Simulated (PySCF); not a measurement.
## Frequency calculation of CH5NSi

CH5NSi, computed with HF/cc-pVDZ-DK, RHF, sfX2C (PySCF 2.14.0).

The geometry was optimised with HF/cc-pVDZ-DK saddle symmetrised.

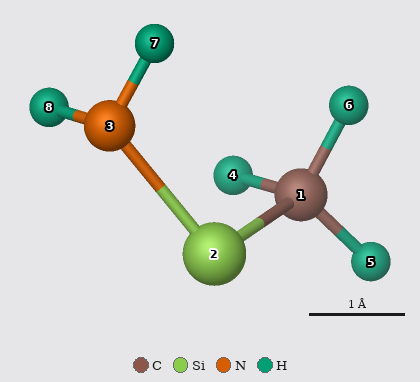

*The input geometry (ball-and-stick view, seen at a tilt; atoms are numbered from 1 in the order of the input).*

Bond lengths as drawn: C–H 1.09 to 1.10 Å, C–Si 1.93 Å, H–N 1.01 Å and N–Si 1.79 Å.

Results in brief:

```tsv
quantity	value
outcome	converged
total energy	−384.768277 hartree
basis functions	71
HOMO	−8.26 eV
LUMO	1.17 eV
zero-point energy	0.062822 hartree
dipole moment	2.22 D
wavenumbers, lowest and highest	515i and 3728 cm⁻¹
hardware	1 thread of Arm Neoverse V2, 24 GiB of memory available, shared host
wall time	51 s
peak memory	0.52 GiB
```

Input (run.py):
```python
# C[Si]N
import numpy
from pyscf import gto, scf, symm
from pyscf.hessian import thermo

mol = gto.Mole()
mol.atom = 'input.xyz'
mol.max_memory = 1860
mol.verbose = 3
mol.basis = 'cc-pvdz-dk'
mol.build()

calc0 = scf.RHF(mol)
calc0 = calc0.sfx2c1e()
calc0 = calc0.density_fit()
calc0.kernel()

e_tot = calc0.e_tot
print('E(%s) = %.9f' % ('HF', e_tot))
hess = calc0.Hessian().kernel()
modes = thermo.harmonic_analysis(mol, hess)
print('frequencies (1/cm)', numpy.round(modes['freq_wavenumber'], 1))
symm.geom.TOLERANCE = 1e-3  # for the symmetry number
th = thermo.thermo(calc0, modes['freq_au'], 800, 101325)
thermo.dump_thermo(mol, th)
```

File input.xyz:
```
8
CH5NSi
C     -1.113063     0.847930     0.740266
Si     0.269968     0.323916    -0.493391
N      0.653942    -1.337663     0.062474
H     -1.957470     0.147778     0.679551
H     -1.488809     1.858763     0.560738
H     -0.737374     0.795303     1.771748
H      0.974976    -1.376134     1.021421
H     -0.137833    -1.966719     0.025264
```

Command:
```bash
OMP_NUM_THREADS=1 python run.py
```

Output:
```
WARN: Even tempered Gaussians are generated as DF auxbasis for  Si N C H

converged SCF energy = -384.76827663614
E(HF) = -384.768276636
frequencies (1/cm) [   0. +515.4j   81.6  +0.j   283.5  +0.j   567.4  +0.j   622.   +0.j
  669.7  +0.j   733.6  +0.j   745.2  +0.j   855.7  +0.j  1350.6  +0.j
 1524.4  +0.j  1545.8  +0.j  1665.7  +0.j  3121.9  +0.j  3189.4  +0.j
 3240.4  +0.j  3650.7  +0.j  3728.1  +0.j ]
temperature 800.0000 [K]
pressure 101325.00 [Pa]
Rotational constants [GHz] 18.63632 7.08284 5.44914
Symmetry number 1
Zero-point energy (ZPE) 0.06282 [Eh]   164939.268 [J/mol]
                           tot       elec      trans        rot        vib
Entropy [J/mol/K]       381.037      0.000    180.146    111.125     89.766
Cv [J/mol/K]            107.237      0.000     12.472     12.472     82.294
Cp [J/mol/K]            115.551      0.000     20.786     12.472     82.294
Internal energy [J/mol]                      9977.352   9977.352 201821.915
Internal energy [Eh]   -384.68381  -384.76828
Enthalpy [J/mol]                            16628.920   9977.352 201821.915
Enthalpy [Eh]          -384.68127
Gibbs free energy [J/mol]                  -127487.910 -78922.367 130008.916
Gibbs free energy [Eh] -384.79738
```

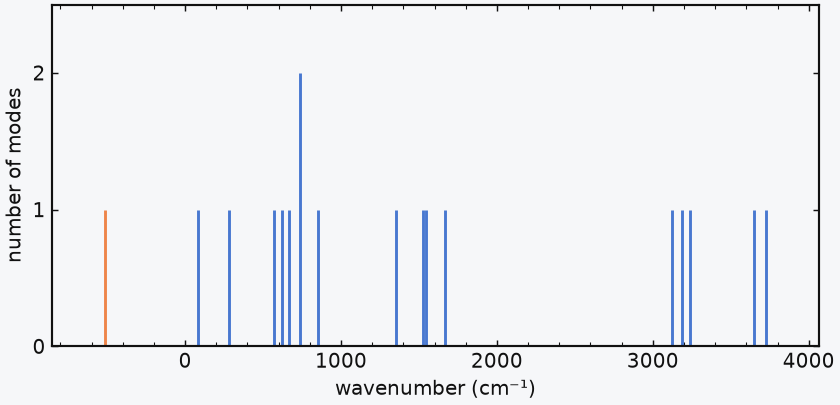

*Harmonic vibrational wavenumbers from the force constants; neighbouring modes closer than 19 cm⁻¹ are counted in one stick, and imaginary ones are drawn at negative wavenumbers.*

18 modes from 515i to 3728 cm⁻¹, 1 imaginary beyond 8i (515i cm⁻¹): a first-order saddle point, if the geometry is stationary.

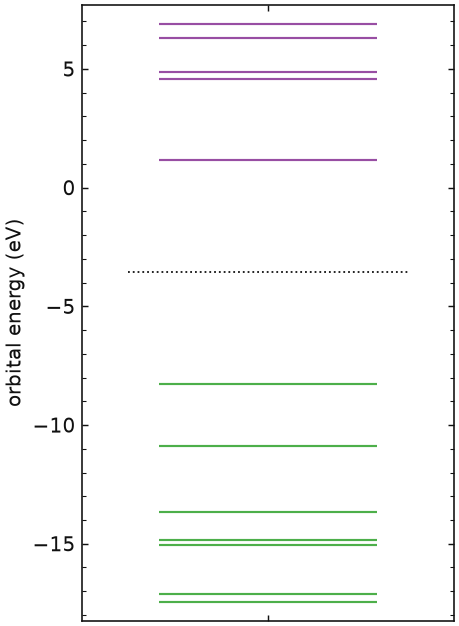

*Orbital energies near the frontier; the dotted line parts filled from empty levels, and levels within 0.02 eV of each other stand side by side.*

Highest filled −8.26 eV, lowest empty 1.17 eV, 9.43 eV apart.
